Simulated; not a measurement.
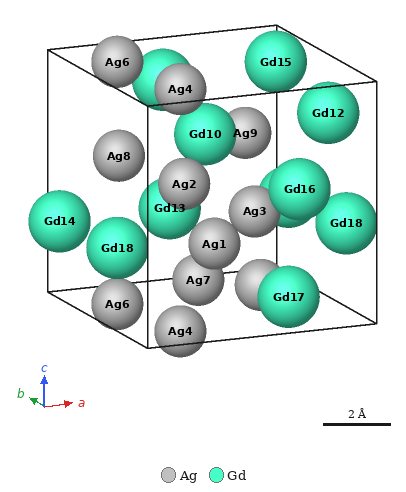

Figure 1. The input geometry (spheres-only view of the cell of the calculation, seen slightly off an axis; atoms are numbered from 1 in the order of the input). An atom can appear more than once, as a periodic image.

## Run report: GdAg, density-of-states calculation (part 1 of 3)

GdAg (disordered cell, 18 atoms in the cell), computed with DFT PBEsol, scalar-relativistic, plane waves, PAW, spin-polarised.

It belongs to a series of runs on one base structure; here: the glass on a finer mesh. Figures and captions count atoms from 1; the log counts them from 0 in places.

**Input file**
```yaml
crystal:
  lattice:
    - [7.526973673, 0.0, 0.0]
    - [0.0, 7.526973673, 0.0]
    - [0.0, 0.0, 7.526973673]
  atoms:
    - { symbol: Ag, position: [0.3601117071, 0.1564400801, 0.3593558924] }
    - { symbol: Ag, position: [1.1823398863, 0.0513930577, 0.6488607348] }
    - { symbol: Ag, position: [0.6561182494, 0.432098099, 0.3979722726] }
    - { symbol: Ag, position: [0.2072636195, 0.1465909107, 0.0152171718] }
    - { symbol: Ag, position: [0.7442811848, 0.5733980092, 0.0532123331] }
    - { symbol: Ag, position: [0.129056137, 0.5984198394, 0.0308673123] }
    - { symbol: Ag, position: [0.4146734428, 0.4425606171, 0.1378477739] }
    - { symbol: Ag, position: [0.1582983479, 0.6493409779, 0.6282639318] }
    - { symbol: Ag, position: [0.7170653178, 0.6656715877, 0.6622645945] }
    - { symbol: Gd, position: [0.4126996494, 0.3684692744, 0.7566035737], spin: 7.65 }
    - { symbol: Gd, position: [0.4259224842, 0.8219554677, 0.8745179304], spin: 7.69 }
    - { symbol: Gd, position: [0.9475293984, 0.3636566156, 0.7916303025], spin: 7.64 }
    - { symbol: Gd, position: [0.4359850929, 0.777834754, 0.3533648268], spin: 7.71 }
    - { symbol: Gd, position: [-0.0198993491, 0.8350991378, 0.3321695952], spin: 7.76 }
    - { symbol: Gd, position: [0.9421419329, 0.8757991987, 0.8839127234], spin: 7.68 }
    - { symbol: Gd, position: [0.6994577603, 0.0825666204, 0.56688905], spin: 7.84 }
    - { symbol: Gd, position: [0.6685621398, 0.1208842927, 0.1168532206], spin: 7.71 }
    - { symbol: Gd, position: [0.0259537685, 0.3615010221, 0.327963894], spin: 7.68 }
basis:
  ecutwfc: 420
kpoints:
  mp_grid: { grid: [2, 2, 2] }
hamiltonian:
  xc: pbesol
scf:
  occupations: { method: gaussian, width: 0.05 }
  lower_state_search: "off"
  n_extra_bands: 126
output:
  forces: true
  stress: true
  eigenvalues: true
  populations: true
  dos: { projected: true, de: 0.05 }
  bader: true
  write_density: true
  write_potential: true
  elf: true
  volumetric_format: npy
magnetization:
  spin_polarized: true
checkpoint:
  read: start.run
  write: ck
  compress: false
  write_wavefunctions: false
  write_every: 100000
```

Launched with:
```bash
dft run input.yaml --threads 8 --pin off --max-ram 14336MiB --backend cpu --events-out ev --progress --plain --runs-dir out
```

**The program's output**
```
Warning: checkpoint.read: spin seed differs: saved f3dec032f020…, current c64946beb4e6…; the loaded state replaces the seed-built initial guess (but the starting_ns of a DFT+U solve that opens without the state's occupation matrices), so the run may converge into the producing seed's basin, or, where the symmetry group that follows from this deck's starting moments and starting_ns does not hold the saved magnetisation, lose that magnetisation at its first build. Where atoms have moved since the state was saved, this difference can also decide whether moments are moved with them. A self-consistent run of this deck without the state starts from its starting moments and, under a DFT+U term, its starting_ns
Gd: projections on atomic orbitals take those of the free atom [Kr 4d10] 4f7 5s2 5p6 5d1 6s2, of charge +0.00 (hamiltonian.pseudopotentials.projection_atoms); the dataset's partial waves leave at most 2.5e-4 of an orbital's norm unspanned inside its sphere
scf.n_extra_bands = 126 over 167 filled bands (N_el = 333.0): the run solves 293 bands
Engine: dft, aarch64-unknown-linux-gnu
Pseudopotentials: kind: paw
Pseudopotential: Ag, paw, valence charge 19, recommended cutoff 420 eV (normal), Ag.paw
Pseudopotential: Gd, paw, valence charge 18, recommended cutoff 420 eV (normal), Gd.paw
Functional definition: PBEsol
  exchange = pbesol_x
  correlation = pbesol_c
Crystal: 18 atoms, lattice volume = 426.443 Å³
Basis set: ecut = 420 eV, 8385 PW (Γ), exchange–correlation on 108×108×108 points (8 copies of the dense FFT grid, shifted against one another)
Bands: 293, of which v1, the nominal top of the filled ones, is band 167 counted from 1 (166 counted from 0)
Symmetry: 1 space group operations
Space group: P1 (ITA 1), of the structure as read, at distance tolerance 7.5e-5 Å
Magnetic group: BNS 1.1 (UNI 1), of the structure as read, at distance tolerance 7.5e-5 Å
k-points: 8
Non-local potential: Ag, projectors of the file, l = 0: 3, l = 1: 2, l = 2: 2, l = 3: 1
Non-local potential: Gd, projectors of the file, l = 0: 3, l = 1: 2, l = 2: 2, l = 3: 3
PAW form: soft (Blöchl's): semilocal exchange-correlation on the pseudo side does not see the compensation charge
PAW frozen core: Ag, regenerated for the run's functional, and the local potential with it (the file was generated under x = pbe(κ = 0.804, μ = 0.2195149727645171), c = pbe(β = 0.06672455060314922))
PAW frozen core: Gd, regenerated for the run's functional, and the local potential with it (the file was generated under x = pbe(κ = 0.804, μ = 0.2195149727645171), c = pbe(β = 0.06672455060314922))
PAW one-centre angular grid: Ag, 590 points (default); XC on 64 Gauss nodes
PAW one-centre angular grid: Gd, 590 points (default); XC on 64 Gauss nodes
Initial density: read from a saved state, or passed on in memory by an earlier SCF of this step, an earlier step, the calling program or the single point that the run made first
Stability of the state it starts from, as read at its close in the collinear treatment: not read negative (Ritz values of 1 − χ₀K, real part plus size of imaginary part, from 1.0 to 1.3, by its mixing steps under no symmetry); its run was given moments
Starting moments: Σ|m| = 69.36 μB on 9 of 18 sites; this step starts from the density that it was given
Initial wavefunctions: pseudopotential atomic-orbital guess
Functional: x = pbesol(κ = 0.804, μ = 0.12345679012345678), c = pbesol(β = 0.046)
iter 1 solved again at ethr=5.12e-4 eV; its pass at ethr=3.10e-3 eV (dr2=1.70e0 eV) is discarded
SCF iter   1: F=—  HF=-150754.546045 eV  |F-HF|=—  |Δ(HF+E_count)|=         —  Δρ=7.38e-3 (↑5.92e-3 ↓7.38e-3)  dr2=1.70e0  dr2_m=4.88e-2  M=65.628 μB ∫|m|=65.734 μB  β_m=0.30  ethr=5.12e-4  ⟨swp⟩=4.8  Hψ=22601  notcnv=0
preconditioner: auto → Kerker (q_TF=auto, 2.618 Å⁻¹)  [metal: Δε(μ)=0.008 eV  Ē_g=13.874 eV  σ=0.050 eV  W_gap=0.09  n_scr=122 (ndim 8)  ℏωp=28.0 eV  f_vac=0.000  D(μ)=24.54/eV (n_scr^D=250)]
spin=Collinear: Kerker preconditioning applied to the charge; magnetization (m = ρ↑ − ρ↓) channel mixes plain (no charge-response kernel on spin).
SCF iter   2: F=—  HF=-150754.480357 eV  |F-HF|=—  |Δ(HF+E_count)|=   6.57e-2  Δρ=4.73e-3 (↑4.73e-3 ↓4.42e-3)  dr2=7.58e-1  dr2_m=2.44e-2  M=66.163 μB ∫|m|=66.249 μB  β_m=0.42  ethr=5.12e-4  ⟨swp⟩=2.4  Hψ=6468  notcnv=0
SCF iter   3: F=—  HF=-150754.462595 eV  |F-HF|=—  |Δ(HF+E_count)|=   1.78e-2  Δρ=4.62e-3 (↑2.92e-3 ↓4.62e-3)  dr2=4.75e-1  dr2_m=1.58e-2  M=66.150 μB ∫|m|=66.231 μB  β_m=0.40  ethr=2.28e-4  ⟨swp⟩=2.8  Hψ=8188  notcnv=0
SCF iter   4: F=—  HF=-150754.434784 eV  |F-HF|=—  |Δ(HF+E_count)|=   2.78e-2  Δρ=2.60e-3 (↑1.17e-3 ↓2.60e-3)  dr2=6.73e-2  dr2_m=5.97e-3  M=66.639 μB ∫|m|=66.716 μB  β_m=0.38  ethr=1.43e-4  ⟨swp⟩=2.7  Hψ=7454  notcnv=0  defer=765
SCF iter   5: F=—  HF=-150754.430910 eV  |F-HF|=—  |Δ(HF+E_count)|=   3.87e-3  Δρ=1.27e-3 (↑8.91e-4 ↓1.27e-3)  dr2=1.78e-2  dr2_m=1.70e-3  M=66.772 μB ∫|m|=66.852 μB  β_m=0.42  ethr=2.02e-5  ⟨swp⟩=2.0  Hψ=5547  notcnv=0  defer=812
SCF iter   6: F=—  HF=-150754.431254 eV  |F-HF|=—  |Δ(HF+E_count)|=   3.44e-4  Δρ=8.67e-4 (↑4.47e-4 ↓8.67e-4)  dr2=1.09e-2  dr2_m=5.95e-4  M=66.823 μB ∫|m|=66.906 μB  β_m=0.39  ethr=5.34e-6  ⟨swp⟩=2.1  Hψ=5276  notcnv=0  defer=812
SCF iter   7: F=—  HF=-150754.430863 eV  |F-HF|=—  |Δ(HF+E_count)|=   3.92e-4  Δρ=5.53e-4 (↑2.85e-4 ↓5.53e-4)  dr2=2.28e-3  dr2_m=3.23e-4  M=66.867 μB ∫|m|=66.952 μB  β_m=0.44  ethr=3.27e-6  ⟨swp⟩=2.0  Hψ=4709  notcnv=0  defer=812
SCF iter   8: F=—  HF=-150754.431097 eV  |F-HF|=—  |Δ(HF+E_count)|=   2.34e-4  Δρ=3.17e-4 (↑1.46e-4 ↓3.17e-4)  dr2=8.33e-4  dr2_m=1.09e-4  M=66.892 μB ∫|m|=66.978 μB  β_m=0.53  ethr=6.83e-7  ⟨swp⟩=2.0  Hψ=4849  notcnv=0  defer=812
SCF iter   9: F=—  HF=-150754.431225 eV  |F-HF|=—  |Δ(HF+E_count)|=   1.28e-4  Δρ=3.24e-4 (↑9.32e-5 ↓3.24e-4)  dr2=8.85e-4  dr2_m=8.75e-5  M=66.895 μB ∫|m|=66.982 μB  β_m=0.47  ethr=2.50e-7  ⟨swp⟩=2.0  Hψ=5377  notcnv=0  defer=812
SCF iter  10: F=—  HF=-150754.431248 eV  |F-HF|=—  |Δ(HF+E_count)|=   2.31e-5  Δρ=1.05e-4 (↑4.75e-5 ↓1.05e-4)  dr2=1.11e-4  dr2_m=9.63e-6  M=66.904 μB ∫|m|=66.991 μB  β_m=0.57  ethr=2.50e-7  ⟨swp⟩=2.0  Hψ=4114  notcnv=0  defer=812
SCF iter  11: F=—  HF=-150754.431285 eV  |F-HF|=—  |Δ(HF+E_count)|=   3.71e-5  Δρ=1.25e-4 (↑3.66e-5 ↓1.25e-4)  dr2=1.40e-4  dr2_m=1.17e-5  M=66.909 μB ∫|m|=66.996 μB  β_m=0.47  ethr=3.34e-8  ⟨swp⟩=2.0  Hψ=5520  notcnv=0  defer=812
SCF iter  12: F=—  HF=-150754.431295 eV  |F-HF|=—  |Δ(HF+E_count)|=   1.02e-5  Δρ=6.48e-5 (↑2.19e-5 ↓6.48e-5)  dr2=4.23e-5  dr2_m=3.84e-6  M=66.911 μB ∫|m|=66.998 μB  β_m=0.60  ethr=3.34e-8  ⟨swp⟩=2.0  Hψ=4549  notcnv=0  defer=812
SCF iter  13: F=—  HF=-150754.432055 eV  |F-HF|=—  |Δ(HF+E_count)|=   7.59e-4  Δρ=4.70e-5 (↑1.43e-5 ↓4.70e-5)  dr2=2.57e-5  dr2_m=1.46e-6  M=66.915 μB ∫|m|=67.002 μB  β_m=0.54  ethr=1.27e-8  ⟨swp⟩=2.0  Hψ=6109  notcnv=0  defer=1000
SCF iter  14: F=—  HF=-150754.432055 eV  |F-HF|=—  |Δ(HF+E_count)|=   7.96e-8  Δρ=3.84e-5 (↑1.37e-5 ↓3.84e-5)  dr2=1.60e-5  dr2_m=1.04e-6  M=66.916 μB ∫|m|=67.003 μB  β_m=0.45  ethr=7.71e-9  ⟨swp⟩=2.0  Hψ=4679  notcnv=0  defer=1000
SCF iter  15: F=—  HF=-150754.432054 eV  |F-HF|=—  |Δ(HF+E_count)|=   1.13e-6  Δρ=2.07e-5 (↑8.98e-6 ↓2.07e-5)  dr2=5.45e-6  dr2_m=2.31e-7  M=66.915 μB ∫|m|=67.003 μB  β_m=0.37  ethr=4.80e-9  ⟨swp⟩=2.0  Hψ=4096  notcnv=0  defer=1000
SCF iter  16: F=—  HF=-150754.432053 eV  |F-HF|=—  |Δ(HF+E_count)|=   6.85e-7  Δρ=7.75e-6 (↑6.10e-6 ↓7.75e-6)  dr2=1.38e-6  dr2_m=4.30e-8  M=66.916 μB ∫|m|=67.004 μB  β_m=0.50  ethr=1.64e-9  ⟨swp⟩=2.0  Hψ=3870  notcnv=0  defer=1000
SCF iter  17: F=—  HF=-150754.432053 eV  |F-HF|=—  |Δ(HF+E_count)|=   1.10e-7  Δρ=5.22e-6 (↑3.53e-6 ↓5.22e-6)  dr2=4.53e-7  dr2_m=2.06e-8  M=66.916 μB ∫|m|=67.004 μB  β_m=0.64  ethr=4.14e-10  ⟨swp⟩=2.0  Hψ=3959  notcnv=0  defer=1000
SCF iter  18: F=—  HF=-150754.432053 eV  |F-HF|=—  |Δ(HF+E_count)|=   7.10e-8  Δρ=8.52e-6 (↑2.43e-6 ↓8.52e-6)  dr2=7.03e-7  dr2_m=5.00e-8  M=66.916 μB ∫|m|=67.003 μB  β_m=0.46  ethr=1.36e-10  ⟨swp⟩=2.0  Hψ=5426  notcnv=0  defer=1000
SCF iter  19: F=-150754.432053 eV  HF=-150754.432053 eV  |F-HF|=3.55e-8  |Δ(HF+E_count)|=   7.65e-8  Δρ=1.95e-6 (↑9.03e-7 ↓1.95e-6)  dr2=4.29e-8  dr2_m=3.64e-9  M=66.916 μB ∫|m|=67.003 μB  ethr=3.00e-11  ⟨swp⟩=13.7  Hψ=34692  notcnv=0
SCF 1 converged in 19 iterations: F = -150754.432053 eV  dr2 = 4.29e-8
  greatest PAW one-centre occupation: 1.001 electrons in one spin orbital (limit 2), on the Ag atom at site 7 (counted from 0), in its partial waves of l = 0
```

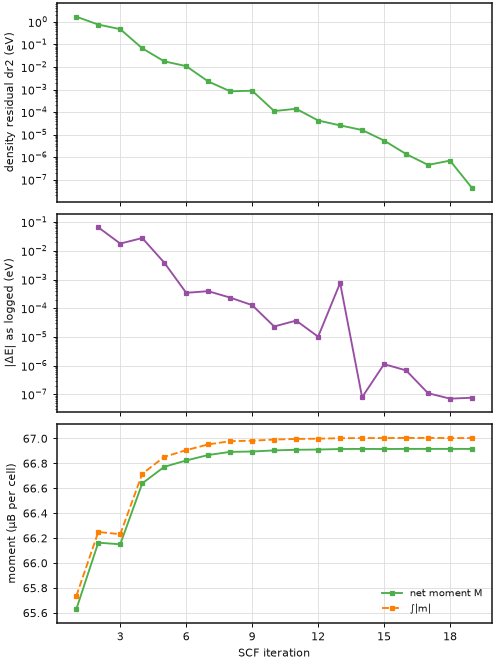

Figure 2. Convergence of the self-consistent field: density residual dr2, size of the energy change and magnetic moment against the SCF iteration. The residual falls almost steadily, with no more than small rises. The net moment goes from 65.6 to 66.9 μB per cell.

```
SCF converged after 19 iterations
Magnetization: 66.9157 μB (199.9579 up, 133.0421 down)
Absolute magnetization: 67.0168 μB (∫|ρ↑−ρ↓|, with the PAW one-centre terms)
Spin contamination: 0.1717 ħ² per cell (⟨S²⟩ above its minimum at these occupations)
Per-site moments (μB) at R_I (Å): [(0.01990799231470169, 1.1040914743370878), (0.010673258892873702, 1.1040914743370878), (0.013432603477405203, 1.1024271632633862), (0.009192785942790351, 1.1695580413118865), (0.007370723684193436, 1.1319940999538867), (0.009727577706099349, 1.0634561097893813), (0.004266684773728972, 1.0634561097893813), (0.019716690947662686, 1.213397851338784), (0.021256971107364582, 1.1113617460317977), (6.983678448319736, 1.2058781400241856), (7.073753638287973, 1.2193917471719038), (6.9976881428350595, 1.1835245446807912), (7.043759178125731, 1.1990399105285647), (7.116282016930965, 1.21817400292006), (7.00054456807533, 1.1343295307908423), (7.181173237256031, 1.2128247711125293), (7.197361009721665, 1.2232324598503297), (7.037829842294686, 1.1890641103327713)]
Free energy (F): -150754.432053 eV
Harris-Foulkes:  -150754.432053 eV  (|F-HF|=3.55e-8)
Internal energy: -150754.410635 eV  (E = F + TS)
E sigma→0 (E₀):  -150754.421344 eV
Entropy (-TS):   -0.021418 eV (-1.190 meV/atom)
Fermi energy:    14.948630 eV
--- Per-component energies (eV) ---
  E_band       = -2483.076725
  E_kinetic    = 8382.119503
  E_local      = -42456.205548  (includes V_loc(G=0)·N_el)
  E_nonlocal   = 3366.453964
  E_hartree    = 18629.520281
  E_xc         = -3744.082201
  E_vxc        = -4389.488205  (∫ρ·V_xc dr)
  E_paw        = -91627.443475  (= ΣΔE_a)
  E_vpaw       = -4644.996485  (= ΣTr[D̂ρ^β])
  E_aug_tail   = 0.002610  (compensation charges beyond the density's cutoff)
  E_ewald      = -43313.630958
  E_core_change = 8.855189  (= ΣΔE_core)
  E_smearing   = -0.021418  (= −TS)
  E_closure    = 0.000000  (closes the sum)
  Σ components = -150754.432053   (vs F -150754.432053, Δ=0.00e0)
--- Forces (eV/Å), atoms counted from 1 ---
  atom   1  Ag     0.16555244     0.14926527    -0.03223076
  atom   2  Ag    -0.09931589     0.00254041    -0.36236996
  atom   3  Ag    -0.03929711    -0.09598763     0.26706508
  atom   4  Ag    -0.05690720    -0.26469182     0.40145311
  atom   5  Ag    -0.14445095     0.26996339     0.20508548
  atom   6  Ag     0.00698656     0.04697874     0.08966363
  atom   7  Ag     0.18559544    -0.24070113     0.15106398
  atom   8  Ag    -0.00263075     0.07650495     0.01152172
  atom   9  Ag    -0.10639947    -0.07848746    -0.41887913
  atom  10  Gd     0.38638871     0.04303109    -0.61797896
  atom  11  Gd     0.10659557     0.23460750     0.23144824
  atom  12  Gd    -0.40636633    -0.40921155    -0.01725056
  atom  13  Gd     0.17967523    -0.43642774     0.21663690
  atom  14  Gd    -0.33341732     0.29781479     0.09760954
  atom  15  Gd    -0.21674798     0.46033124    -0.15817446
  atom  16  Gd    -0.07552781    -0.42012759     0.12165497
  atom  17  Gd     0.03239471     0.54053167    -0.11248839
  atom  18  Gd     0.41787647    -0.17595039    -0.07382411
  max |Σ_I F_I| component: 1.63e-5 eV/Å
--- Stress (GPa, compression-positive) ---
        1.800844      -0.793602      -0.053891
       -0.793602       1.934791       0.271394
       -0.053891       0.271394       1.790310
  P = ⅓ Tr σ = 1.8420 GPa (18.420 kbar)
--- Band table (eV; the first three rows and the last of 16) ---
  k-point 0 ↑: bands = ["-77.9395", "-77.7601", "-77.6500", "-77.6374", "-77.6291", "-77.6155", "-77.5344", "-77.4785", "-77.3833", "-41.4980", ... 83 levels left out ..., "9.6599", "9.6742", "9.6909", "9.7374", "9.8053", "9.8153", "9.8466", "9.9012", "9.9464", "9.9800", "10.0048", "10.0359", "10.0800", "10.0940", "10.1114", "10.1248", "10.1395", "10.1479", "10.1613", "10.1632", "10.1732", "10.1772", "10.1876", "10.2009", "10.2038", "10.2086", "10.2157", "10.2201", "10.2256",
      "10.2310", "10.2348", "10.2355", "10.2395", "10.2420", "10.2446", "10.2498", "10.2548", "10.2570", "10.2641", "10.2656", "10.2687", "10.2749", "10.2774", "10.2821", "10.2850", "10.2879", "10.2926", "10.2999", "10.3018", "10.3076", "10.3164", "10.3183", "10.3192", "10.3235", "10.3297", "10.3320", "10.3430", "10.3480", "10.3528", "10.3577", "10.3632", "10.3687", "10.3840", "10.3958", "10.4054", "10.4154", "10.4236", "10.4492", "10.4518",
      "10.4559", "10.4695", "10.4823", "10.5061", "10.5096", "10.5170", "10.5601", "10.5763", "10.5906", "10.6042", "10.6208", "10.6506", "10.6628", "10.6906", "10.7301", "10.7493", "10.8692", "10.9339", "10.9865", "11.0420", "11.7010", "11.8631", "12.0795", "12.2297", "12.3156", "12.5672", "12.7311", "12.8654", "13.2797", "13.5700", "13.7468", "13.8621", "14.1470", "14.2904", "14.4369", "14.7271", "14.8884", "15.0240", "15.0626", "15.3361",
      "15.4922", "15.5311", "15.7038", "15.7236", "15.8499", "16.0416", "16.1744", "16.2076", "16.3595", "16.5085", "16.7045", "16.8414", "16.9190", "17.0847", "17.1737", "17.2703", "17.3143", "17.6662", "17.7394", "17.8363", "17.9675", "18.0715", "18.3159", "18.5314", "18.6490", "18.7353", "18.9034", "19.0788", "19.2164", "19.2583", "19.4178", "19.6329", "19.7073", "19.8061", "19.8600", "19.8927", "19.9790", "20.2840", "20.5150", "20.8419",
      "21.2416", "21.6640", "21.8203", "21.8483", "22.0656", "22.1932", "22.2937", "22.6552", "22.7610", "23.0408", "23.3977", "23.6968", "23.7526", "23.7983", "24.0935", "24.4255", "24.5727", "24.7197", "24.8582", "25.0884", "25.0963", "25.1885", "25.3996", "25.4891", "25.5869", "25.6571", "25.8784", "26.0033", "26.2172", "26.2969", "26.3159", "26.5329", "26.5768", "26.8285", "26.9543", "27.0535", "27.2850", "27.3542", "27.3907", "27.6268",
      "27.7153", "27.9354", "28.0292", "28.2184", "28.6648", "28.8412", "28.9585", "29.1617", "29.2285", "29.3388", "29.5584"]
```

Run time: the PBEsol single point behind this (18 atoms in its input) took 74 s of wall time on 8 threads of Arm Neoverse V1, with a peak memory of 4.2 GiB. The host was shared, and the program was a development build.
